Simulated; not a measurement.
## Pb2C (model cell, started as cuprite): a soft mode frozen in

Which phase does Pb2C (model cell, started as cuprite) fall into along its unstable mode, and how much energy does it gain?

Calculated with an electronic-structure code; DFT PBEsol, scalar-relativistic, plane waves, PAW.

The structure was built from a prototype and need not be the compound's stable phase.

## 1. The structure

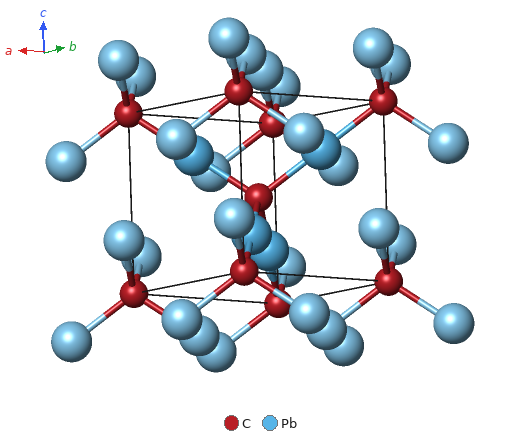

Start, viewed from a free direction; carbon red, lead blue. Some periodic images of atoms are drawn too.

Coordinates:

```cif
data_structure
_symmetry_space_group_name_H-M 'Pn-3m:1'
_symmetry_Int_Tables_number 224
_cell_length_a 5.3121
_cell_length_b 5.3121
_cell_length_c 5.3121
_cell_angle_alpha 90.000
_cell_angle_beta 90.000
_cell_angle_gamma 90.000
_cell_volume 149.90
loop_
_atom_site_label
_atom_site_type_symbol
_atom_site_symmetry_multiplicity
_atom_site_Wyckoff_symbol
_atom_site_fract_x
_atom_site_fract_y
_atom_site_fract_z
_atom_site_occupancy
C1 C 2 a 0.00000 0.00000 0.00000 1
Pb1 Pb 4 b 0.25000 0.25000 0.25000 1
```

## 2. Phonons on a q mesh

The cell comes from relaxations at this level that are not shown. Stability and thermal properties need the whole zone. Linear response on a 2×2×2 q mesh gives force constants as far as a supercell of that size would.

The input, input.yaml:

```yaml
crystal:
  lattice:
    - [5.3121165119, 0.0, 0.0]
    - [0.0, 5.3121165119, 0.0]
    - [0.0, 0.0, 5.3121165119]
  atoms:
    - { symbol: C, position: [0.0, 0.0, 0.0] }
    - { symbol: C, position: [0.5, 0.5, 0.5] }
    - { symbol: Pb, position: [0.25, 0.25, 0.25] }
    - { symbol: Pb, position: [0.75, 0.75, 0.25] }
    - { symbol: Pb, position: [0.75, 0.25, 0.75] }
    - { symbol: Pb, position: [0.25, 0.75, 0.75] }
kpoints:
  mp_grid: { grid: [6, 6, 6] }
hamiltonian:
  xc: pbesol
scf:
  occupations: { method: methfessel_paxton, width: 0.15 }
output:
  eigenvalues: true
phonons:
  method: dfpt
  qmesh: [2, 2, 2]
  temperatures: { t_max: 1000, t_step: 50 }
  qpath:
    path:
      - [[0.0, 0.0, 0.0], [0.0, 0.5, 0.0], [0.5, 0.5, 0.0], [0.0, 0.0, 0.0], [0.5, 0.5, 0.5], [0.0, 0.5, 0.0]]
      - [[0.5, 0.5, 0.5], [0.5, 0.5, 0.0]]
    npoints: 10
```

The run is started by

```sh
dft run input.yaml --threads 8 --pin off --max-ram 14336MiB --backend cpu --events-out ev --progress --plain --runs-dir out
```

Numbers of over 12 decimals in the logs are rounded to 6 here.

The program printed:

```text
Warning: phonons: the dynamical matrix that this run interpolates holds no multipole term above the dipole-dipole one, and a site of this crystal is no centre of inversion, so its interpolated transverse optical and acoustic branches and sound speeds can stay off near Gamma, and the density of states and the thermodynamics with them. What a run solves at a wave vector of phonons.qpoints, Gamma apart, where the deck admits one, is free of this, and under fd what a larger phonons.supercell samples
Engine: dft, aarch64-unknown-linux-gnu
Pseudopotentials: kind: paw
Pseudopotential: C, paw, valence charge 4, recommended cutoff 420 eV (normal), C.paw
Pseudopotential: Pb, paw, valence charge 14, recommended cutoff 420 eV (normal), Pb.paw
Functional definition: PBEsol
  exchange = pbesol_x
  correlation = pbesol_c
Crystal: 6 atoms, lattice volume = 149.900 Å³
Basis set: ecut = 420 eV, 2945 PW (Γ), exchange–correlation on 72×72×72 points (8 copies of the dense FFT grid, shifted against one another)
Bands: 39, of which v1, the nominal top of the filled ones, is band 32 counted from 1 (31 counted from 0)
Symmetry: 48 space group operations
k-points: 20 of 216
Non-local potential: C, projectors of the file, l = 0: 2, l = 1: 2, l = 2: 1
Non-local potential: Pb, projectors of the file, l = 0: 2, l = 1: 2, l = 2: 2, l = 3: 2
PAW form: soft (Blöchl's): semilocal exchange-correlation on the pseudo side does not see the compensation charge
PAW frozen core: C, regenerated for the run's functional, and the local potential with it (the file was generated under x = pbe(κ = 0.804, μ = 0.219515), c = pbe(β = 0.066725))
PAW frozen core: Pb, regenerated for the run's functional, and the local potential with it (the file was generated under x = pbe(κ = 0.804, μ = 0.219515), c = pbe(β = 0.066725))
PAW one-centre angular grid: C, 110 points (default); XC on 64 Gauss nodes
PAW one-centre angular grid: Pb, 590 points (default); XC on 64 Gauss nodes
Initial density: superposition of atomic densities (neutral atoms: chi_scale 0, normalization atom), corrected by the library's trained network
Initial wavefunctions: pseudopotential atomic-orbital guess
Functional: x = pbesol(κ = 0.804, μ = 0.123457), c = pbesol(β = 0.046)
SCF iter   1: F=—  HF=-47504.247954 eV  |F-HF|=—  |Δ(HF+E_count)|=         —  Δρ=1.11e-2  dr2=3.35e-1  ethr=1.77e-3  ⟨swp⟩=9.7  Hψ=3668  notcnv=0
preconditioner: auto → Resta (q_TF=auto, 2.367 Å⁻¹)  ε∞=3.7  [insulator: Δε(μ)=0.137 eV  Ē_g=14.640 eV  σ=0.150 eV  W_gap=0.59  n_scr=32 (ndim 8)  ℏωp=24.3 eV  f_vac=0.000  D(μ)=3.03/eV (n_scr^D=18)  ε∞_Penn≈3.7]
SCF iter   2: F=—  HF=-47504.187937 eV  |F-HF|=—  |Δ(HF+E_count)|=   6.00e-2  S|Δr|=    0.00e0  Δρ=3.50e-3  dr2=3.39e-2  ethr=5.24e-4  ⟨swp⟩=1.6  Hψ=979  notcnv=0
preconditioner: auto → Kerker (q_TF=auto, 2.367 Å⁻¹)  [metal: Δε(μ)=0.020 eV  Ē_g=14.636 eV  σ=0.150 eV  W_gap=0.11  n_scr=32 (ndim 8)  ℏωp=24.3 eV  f_vac=0.000  D(μ)=4.08/eV (n_scr^D=26)]
SCF iter   3: F=—  HF=-47504.182442 eV  |F-HF|=—  |Δ(HF+E_count)|=   5.50e-3  S|Δr|=    0.00e0  Δρ=6.97e-4  dr2=3.67e-4  ethr=5.30e-5  ⟨swp⟩=2.0  Hψ=919  notcnv=0
SCF iter   4: F=—  HF=-47504.182615 eV  |F-HF|=—  |Δ(HF+E_count)|=   1.73e-4  S|Δr|=    0.00e0  Δρ=2.08e-4  dr2=1.30e-4  ethr=5.73e-7  ⟨swp⟩=2.6  Hψ=1112  notcnv=0
SCF iter   5: F=—  HF=-47504.182598 eV  |F-HF|=—  |Δ(HF+E_count)|=   1.70e-5  S|Δr|=    0.00e0  Δρ=3.15e-5  dr2=1.65e-6  ethr=2.04e-7  ⟨swp⟩=2.0  Hψ=938  notcnv=0
SCF iter   6: F=—  HF=-47504.182598 eV  |F-HF|=—  |Δ(HF+E_count)|=   7.14e-7  S|Δr|=    0.00e0  Δρ=8.13e-6  dr2=1.79e-7  ethr=2.58e-9  ⟨swp⟩=2.5  Hψ=1309  notcnv=0
SCF iter   7: F=—  HF=-47504.182598 eV  |F-HF|=—  |Δ(HF+E_count)|=   1.96e-8  S|Δr|=    0.00e0  Δρ=1.82e-6  dr2=5.80e-9  ethr=2.79e-10  ⟨swp⟩=2.0  Hψ=947  notcnv=0
SCF iter   8: F=—  HF=-47504.182598 eV  |F-HF|=—  |Δ(HF+E_count)|=   1.31e-9  S|Δr|=    0.00e0  Δρ=6.50e-7  dr2=9.28e-10  ethr=9.07e-12  ⟨swp⟩=3.4  Hψ=1638  notcnv=0
SCF iter   9: F=—  HF=-47504.182598 eV  |F-HF|=—  |Δ(HF+E_count)|=  1.46e-10  S|Δr|=    0.00e0  Δρ=1.11e-7  dr2=1.83e-11  ethr=1.45e-12  ⟨swp⟩=2.0  Hψ=932  notcnv=0
SCF iter  10: F=-47504.182598 eV  HF=-47504.182598 eV  |F-HF|=0.00e0  |Δ(HF+E_count)|=  7.28e-12  S|Δr|=    0.00e0  Δρ=3.84e-8  dr2=2.29e-12  ethr=1.00e-12  ⟨swp⟩=12.8  Hψ=4506  notcnv=0
SCF 1 converged in 10 iterations: F = -47504.182598 eV  dr2 = 2.29e-12
  greatest PAW one-centre occupation: 0.979 electrons in one spin orbital (limit 2), on the Pb atom at site 5 (counted from 0), in its partial waves of l = 2
Initial density: read from a saved state, or passed on in memory by an earlier SCF of this step, an earlier step, the calling program or the single point that the run made first
iter 1 solved again at ethr=2.26e-7 eV; its pass at ethr=3.10e-3 eV (dr2=1.45e-4 eV) is discarded
SCF iter   1: F=—  HF=-47504.182598 eV  |F-HF|=—  |Δ(HF+E_count)|=         —  Δρ=2.95e-7  dr2=1.55e-10  ethr=2.26e-7  ⟨swp⟩=4.2  Hψ=6143  notcnv=0
eigensolver tolerance schedule: the retry pair's looser diagonalisation over-reported the residual by 933522.66 of it (diagonalisation noise at an unbounded share of the residual, at the tolerance the schedule requests for it); recorded, not acted on — ethr = c·dr2/N_el stays at c = 1.0e-1
preconditioner: auto → Kerker (q_TF=auto, 2.367 Å⁻¹)  [metal: Δε(μ)=0.038 eV  Ē_g=14.638 eV  σ=0.150 eV  W_gap=0.21  n_scr=32 (ndim 8)  ℏωp=24.3 eV  f_vac=0.000  D(μ)=4.43/eV (n_scr^D=26)]
SCF iter   2: F=—  HF=-47504.182598 eV  |F-HF|=—  |Δ(HF+E_count)|=   8.07e-8  S|Δr|=    0.00e0  Δρ=1.51e-7  dr2=2.96e-11  ethr=1.00e-12  ⟨swp⟩=5.0  Hψ=2597  notcnv=0
SCF iter   3: F=—  HF=-47504.182598 eV  |F-HF|=—  |Δ(HF+E_count)|=  1.46e-11  S|Δr|=    0.00e0  Δρ=1.00e-7  dr2=1.32e-11  ethr=1.00e-12  ⟨swp⟩=7.5  Hψ=2448  notcnv=0
SCF iter   4: F=-47504.182598 eV  HF=-47504.182598 eV  |F-HF|=1.46e-11  |Δ(HF+E_count)|=  7.28e-12  S|Δr|=    0.00e0  Δρ=2.63e-8  dr2=1.09e-12  ethr=1.00e-12  ⟨swp⟩=2.5  Hψ=1519  notcnv=0
SCF 2 converged in 4 iterations: F = -47504.182598 eV  dr2 = 1.09e-12
phonons: the bands overlap, so this run is a metal and interpolates without the dipole-dipole term. If the crystal is really an insulator or semiconductor, its LO-TO splitting is missing
NSCF: frozen V_eff on 20 k-points
NSCF: frozen V_eff on 68 k-points
DFPT response loops at q = (0, 0, 0) (fractional): preconditioner auto → Kerker (q_TF=auto, 2.367 Å⁻¹) (partly filled bands, converged f_vac=0.000); β = 1.00, the filter's whole step (`scf.mixing.beta` (0.50) is not read by the response loops under this deck's `scf.mixing.preconditioner`; to damp them name `kerker` or `kerker_dos`, under which they read `scf.mixing.beta`, and type it under 1.00, their step now; both keys bind the ground state too); Broyden in place of MSR1
NSCF: frozen V_eff on 224 k-points
DFPT response loops at q = (0, 0, -0.5) (fractional): mixed as the last ones told, above
NSCF: frozen V_eff on 224 k-points
DFPT response loops at q = (0, -0.5, -0.5) (fractional): mixed as the last ones told, above
NSCF: frozen V_eff on 136 k-points
DFPT response loops at q = (-0.5, -0.5, -0.5) (fractional): mixed as the last ones told, above
SCF converged after 10 iterations
Stability not checked: this state was not tested for a lower state beside it, because cold or Methfessel-Paxton smearing, or corrected tetrahedra, fill the levels in a way that the test cannot read (fill_not_monotonic; see scf.lower_state_search)
Free energy (F): -47504.182598 eV
Harris-Foulkes:  -47504.182598 eV  (|F-HF|=0.00e0)
Internal energy: -47504.173435 eV  (E = F + TS)
E sigma→0 (E₀):  -47504.180308 eV
Entropy (-TS):   -0.009163 eV (-1.527 meV/atom)
Fermi energy:    9.055357 eV
--- Per-component energies (eV) ---
  E_band       = -222.457916
  E_kinetic    = 1321.132690
  E_local      = -4666.187050  (includes V_loc(G=0)·N_el)
  E_nonlocal   = 1465.544050
  E_hartree    = 1831.174273
  E_xc         = -964.257084
  E_vxc        = -640.720960  (∫ρ·V_xc dr)
  E_paw        = -41218.684579  (= ΣΔE_a)
  E_vpaw       = -1364.575349  (= ΣTr[D̂ρ^β])
  E_aug_tail   = 0.000177  (compensation charges beyond the density's cutoff)
  E_ewald      = -5273.186580
  E_core_change = 0.290667  (= ΣΔE_core)
  E_smearing   = -0.009163  (= −TS)
  E_closure    = 0.000000  (closes the sum)
  Σ components = -47504.182598   (vs F -47504.182598, Δ=0.00e0)
--- Band table (eV; the first three rows and the last of 20) ---
  k-point 0: bands = [... 28 lower, 5.6044, 6.4786, 6.4786, 10.4548, 10.4548, 10.4548, 10.8743, 10.8743, ... 3 higher]
  k-point 1: bands = [... 28 lower, 6.4486, 6.6575, 6.9642, 9.8998, 9.8998, 10.2469, 10.2534, 11.2753, ... 3 higher]
  k-point 2: bands = [... 28 lower, 7.1825, 7.6105, 8.2036, 9.0980, 9.5106, 9.5106, 9.6376, 11.0742, ... 3 higher]
  k-point 19: bands = [... 28 lower, 6.7560, 8.7619, 8.7619, 8.7619, 10.2924, 10.2924, 10.2924, 12.5108, ... 3 higher]
--- Phonons (Γ-DFPT): 2 representative perturbations + reference (Σ response iterations 7) ---
  ASR residual: 3.105e-5 → 0.000e0 eV/Å²; symmetrization residual: 1.555e-6 eV/Å²
  ASR residual per site (eV/Å²): 2.45e-5 2.45e-5 3.10e-5 3.10e-5 3.10e-5 3.10e-5
  Γ frequencies (cm⁻¹): -101.02 -101.02 -101.02 -76.38 -76.38 -76.38 -44.56 -44.56 -44.56 -41.34 -41.34 0.00 0.00 0.00 137.79 353.23 353.23 353.23
--- Phonons (arbitrary-q DFPT): 4 irreducible q on the 2×2×2 mesh ---
  q = [0.0000, 0.0000, 0.0000] (star 1, of the zone-centre solve; hermiticity 6.70e-7, symmetrization 8.71e-13): -101.02 -101.02 -101.02 -76.38 -76.38 -76.38 -44.56 -44.56 -44.56 -41.34 -41.34 0.00 0.00 0.00 137.79 353.23 353.23 353.23
  q = [0.0000, 0.0000, -0.5000] (star 3, 4 solved perturbations in 284 linear systems a pass and spin channel, the states on 112 of 216 k-point pairs; hermiticity 7.82e-7, symmetrization 9.69e-9): -84.21 -84.21 -52.34 -52.34 -50.85 -50.85 -49.27 -49.27 29.50 29.50 61.73 61.73 95.02 95.02 308.64 308.64 407.80 407.80
  q = [0.0000, -0.5000, -0.5000] (star 3, 4 solved perturbations in 284 linear systems a pass and spin channel, the states on 112 of 216 k-point pairs; hermiticity 5.10e-7, symmetrization 4.40e-9): -278.53 -278.53 -59.00 -59.00 -45.33 -45.33 -40.52 -40.52 28.03 28.03 42.88 42.88 86.94 86.94 275.92 275.92 383.61 383.61
  q = [-0.5000, -0.5000, -0.5000] (star 1, 2 solved perturbations in 108 linear systems a pass and spin channel, the states on 68 of 216 k-point pairs; hermiticity 4.53e-7, symmetrization 6.02e-9): -92.95 -92.95 -92.95 -40.72 -40.72 -40.72 -37.37 -37.37 30.57 30.57 30.57 139.85 253.06 253.06 253.06 341.96 341.96 341.96
  sum rule: each row above includes the acoustic sum rule's correction from the zone centre's row sums; it moved no ω² by more than (0.74 cm⁻¹)²
  mesh force constants: q→R imaginary residual 3.41e-17; ASR residual 3.105e-5 → 0.000e0 eV/Å²; symmetrization residual 6.217e-15 eV/Å²
  interpolated dispersion: 62 rows × 18 modes
  density of states and harmonic sums: on the 12×12×12 q-mesh, interpolated from the force constants of a 2×2×2 supercell (no non-analytic term)
  largest difference from the sums on the solved wave vectors: F 1.77e-1 eV, S 2.32e-4 and C_V 6.76e-5 eV/K
  zero-point energy: 0.104013 eV/cell   skipped modes (ω ≤ 0): 693, of them read as no rigid motion or as one in doubt: 690 (8.098e0 modes/cell left out, lowest -278.53 cm⁻¹)   left out of the sums: 4.50e-1 of the cell's modes: C_V's classical limit lies that fraction below 3 k_B per atom; for a crystal, a wire or a layer, F and S can be off by more, and a phonons.interpolated_qmesh denser along its periods is the remedy for the sampling
```

Run time: 89 s. Hardware: 8 threads of Arm Neoverse V2, shared host; peak memory 2 GiB.

Numbers from this step:

| Item | Value |
| --- | --- |
| volume per atom | 24.98 Å³ |
| gap on the k-mesh | 0 eV |
| sum-rule residual before enforcement | 3.10e-5 eV/Å² |
| lowest frequency on the path | -278.5 cm⁻¹ |
| point group | m-3m |
| highest frequency on the path or at a solved wavevector | 418.3 cm⁻¹ |
| highest optical mode at the zone centre (no LO-TO term) | 353.2 cm⁻¹ |
| lowest optical zone-centre mode | -101.0 cm⁻¹ |
| lowest mode on the q mesh (acoustic modes at Γ apart) | -278.5 cm⁻¹ |

Frequencies (cm⁻¹) solved at each irreducible wavevector; negative means imaginary. Frequencies by wavevector, by row:

```csv
q in reciprocal lattice units,star,mode 1,mode 2,mode 3,mode 4,mode 16,mode 17,mode 18
0 0 0,1,-101,-101,-101,-76.4,353.2,353.2,353.2
0 0 -0.5,3,-84.2,-84.2,-52.3,-52.3,308.6,407.8,407.8
0 -0.5 -0.5,3,-278.5,-278.5,-59,-59,275.9,383.6,383.6
-0.5 -0.5 -0.5,1,-93,-93,-93,-40.7,342,342,342
```

Interpolated from a 2×2×2 q mesh. Phonon branches along the path, in cm⁻¹:

```
    point  branch 1  branch 2  branch 3  branch 4  branch 15  branch 16  branch 17  branch 18
        Γ      -101      -101      -101       -76        138        353        353        353
        X       -84       -84       -52       -52        309        309        408        408
        M      -278      -278       -59       -59        276        276        384        384
        Γ      -101      -101      -101       -76        138        353        353        353
        R       -93       -93       -93       -41        253        342        342        342
        X       -84       -84       -52       -52        309        309        408        408
jump to R       -93       -93       -93       -41        253        342        342        342
        M      -278      -278       -59       -59        276        276        384        384
```

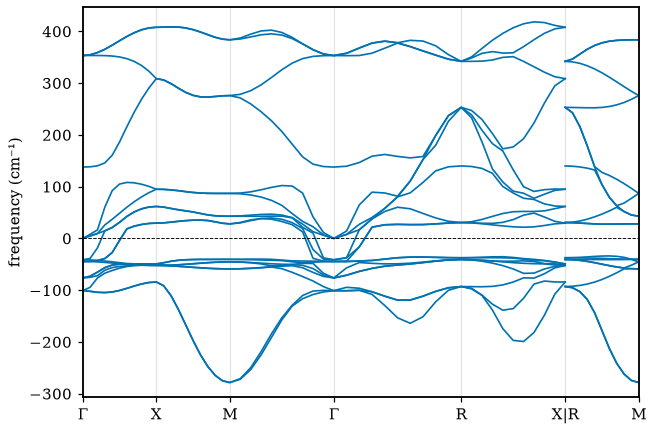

Phonon branches along the path.

Symmetry leaves 4 wavevectors to solve. The lowest mode among them, the acoustic zeros apart, lies at q = (0, -0.5, -0.5) and is imaginary, 278.5i cm⁻¹, so the energy falls along it.

## 3. The mode frozen in, largest atomic shift 0 Å

The mode followed lies at Γ with frequency 101.0i cm⁻¹ and is 3-fold degenerate, one of the unstable modes though not the softest. At small amplitude the distorted cell has space group no. 166 by a symmetry search on the positions. The undistorted cell that holds it gives the zero of energy on the same k mesh.

input.yaml, the sections that differ from step 2:

```yaml
output:
  forces: true
  stress: true
  eigenvalues: true
# crystal, kpoints, hamiltonian, scf: as in step 2
# phonons: removed
```

The program printed:

```text
[...]
Crystal: 6 atoms, lattice volume = 149.900 Å³
Basis set: ecut = 420 eV, 2945 PW (Γ), exchange–correlation on 72×72×72 points (8 copies of the dense FFT grid, shifted against one another)
Bands: 39, of which v1, the nominal top of the filled ones, is band 32 counted from 1 (31 counted from 0)
Symmetry: 48 space group operations
[...]
k-points: 20 of 216
[...]
k-point 0: bands = [... 28 lower, 5.6045, 6.4787, 6.4787, 10.4549, 10.4549, 10.4549, 10.8743, 10.8743, ... 3 higher]
  k-point 1: bands = [... 28 lower, 6.4487, 6.6575, 6.9642, 9.8999, 9.8999, 10.2469, 10.2534, 11.2753, ... 3 higher]
  k-point 2: bands = [... 28 lower, 7.1826, 7.6105, 8.2036, 9.0981, 9.5106, 9.5106, 9.6376, 11.0742, ... 3 higher]
  k-point 19: bands = [... 28 lower, 6.7561, 8.7619, 8.7619, 8.7619, 10.2925, 10.2925, 10.2925, 12.5108, ... 3 higher]
[key lines of the parts left out:]
SCF converged after 7 iterations
Free energy (F): -47504.182598 eV
Fermi energy:    9.055378 eV
P = ⅓ Tr σ = -0.0009 GPa (-0.009 kbar)
```

Run time: 1.1 s. Hardware: 8 threads; peak memory 0.61 GiB; 7.3 s of CPU time.

This step gave:

```
pressure                         : -8.56e-4 GPa
energy from the undistorted cell : 0 meV/atom
```

The run ends at a pressure of 0.00 GPa.

## 4. The mode frozen in, largest atomic shift 0.04 Å

The atoms are moved along the unstable eigenvector, the largest shift by 0.04 Å, with the cell fixed.

input.yaml: that of step 3 with these lines changed.

```diff
@@ -6,4 +6,4 @@
   atoms:
-    - { symbol: C, position: [0.0, 0.0, 0.0] }
-    - { symbol: C, position: [0.5, 0.5, 0.5] }
+    - { symbol: C, position: [-0.0043474217, -0.0043474217, 0.0043474217] }
+    - { symbol: C, position: [0.5043474217, 0.5043474217, 0.4956525783] }
     - { symbol: Pb, position: [0.25, 0.25, 0.25] }
```

The program printed:

```text
[...]
Crystal: 6 atoms, lattice volume = 149.900 Å³
Basis set: ecut = 420 eV, 2945 PW (Γ), exchange–correlation on 72×72×72 points (8 copies of the dense FFT grid, shifted against one another)
Bands: 39, of which v1, the nominal top of the filled ones, is band 32 counted from 1 (31 counted from 0)
Symmetry: 12 space group operations
[...]
k-points: 32 of 216
[...]
k-point 0: bands = [... 28 lower, 5.6483, 6.4833, 6.4833, 10.3587, 10.3587, 10.6696, 10.8696, 10.8696, ... 3 higher]
  k-point 1: bands = [... 28 lower, 6.4518, 6.6604, 6.9698, 9.8231, 9.9400, 10.2478, 10.2966, 11.2712, ... 3 higher]
  k-point 2: bands = [... 28 lower, 7.1823, 7.6138, 8.2070, 9.0893, 9.4379, 9.5293, 9.7134, 11.0499, ... 3 higher]
  k-point 31: bands = [... 28 lower, 6.7627, 8.5983, 8.8488, 8.8488, 10.2212, 10.2212, 10.4615, 12.5104, ... 3 higher]
[key lines of the parts left out:]
SCF converged after 7 iterations
Free energy (F): -47504.182535 eV
Fermi energy:    9.054556 eV
P = ⅓ Tr σ = 0.0244 GPa (0.244 kbar)
```

Elapsed: 1.8 s, on 8 threads; peak memory 0.65 GiB.

Numbers from this step:

| Property | Result |
| --- | --- |
| pressure | 0.02435 GPa |
| energy from the undistorted cell | -0.153 meV/atom |

The energy, extrapolated to zero smearing, is -0.15 meV/atom against the undistorted cell.

The run ends at a pressure of 0.02 GPa, with forces up to 0.017 eV/Å.

## 5. Energy along the mode, all amplitudes (two of the runs are shown above)

An imaginary frequency means negative curvature, so the energy should fall and then rise again as anharmonic terms take over.

Numbers from this step:

```
depth at the lowest point sampled  : 0.153 meV/atom
largest atomic shift at that point : 0.04 Å
```

Energy from the parent against largest shift of an atom, one sign:

```
largest shift of an atom, one sign (Å)  energy from the parent (meV/atom)
                                0.0000                                  0
                                0.0400                             -0.153
                                0.0800                              0.617
                                0.1400                               4.96
```

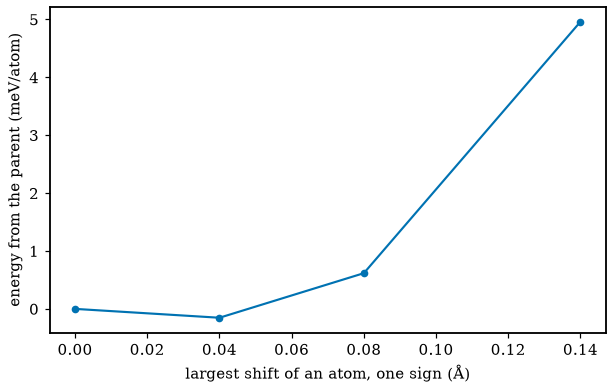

Energy from the parent against largest shift of an atom, one sign.

Displacement at unit largest shift by atom:

| atom | x (Å) | y (Å) | z (Å) | size |
| --- | --- | --- | --- | --- |
| C1 | -0.577 | -0.577 | 0.577 | 0.999 |
| C2 | 0.577 | 0.577 | -0.577 | 0.999 |
| Pb3 | 0.000 | 0.000 | 0.000 | 0.000 |
| Pb4 | 0.000 | 0.000 | 0.000 | 0.000 |
| Pb5 | 0.000 | 0.000 | 0.000 | 0.000 |
| Pb6 | 0.000 | 0.000 | 0.000 | 0.000 |

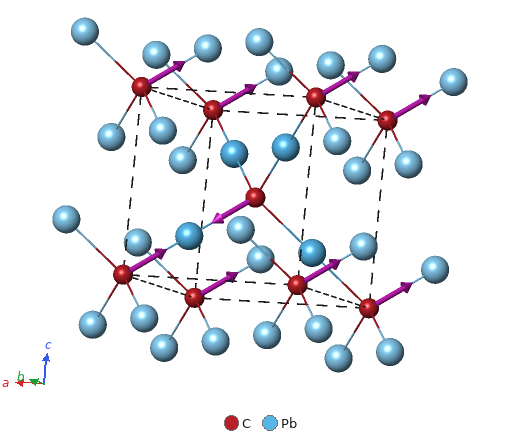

Displacement at unit largest shift as arrows, the longest 0.999 Å. Some periodic images of atoms are drawn too.

The lowest of the steps tried is at 0.04 Å, 0.153 meV/atom below the parent; the bottom of the well need not coincide with a step.

(Part 1 of 2 ends here.)

[Logs are printed without paths, hosts, clocks, repeated set-up lines and the standing remarks that a program may print on its own settings, such as how far it seeks lower states.]

[Hosts, paths, dates, database ids (printed as entryN), source tags and the programs' standing remarks are cut or masked in the printed files.]
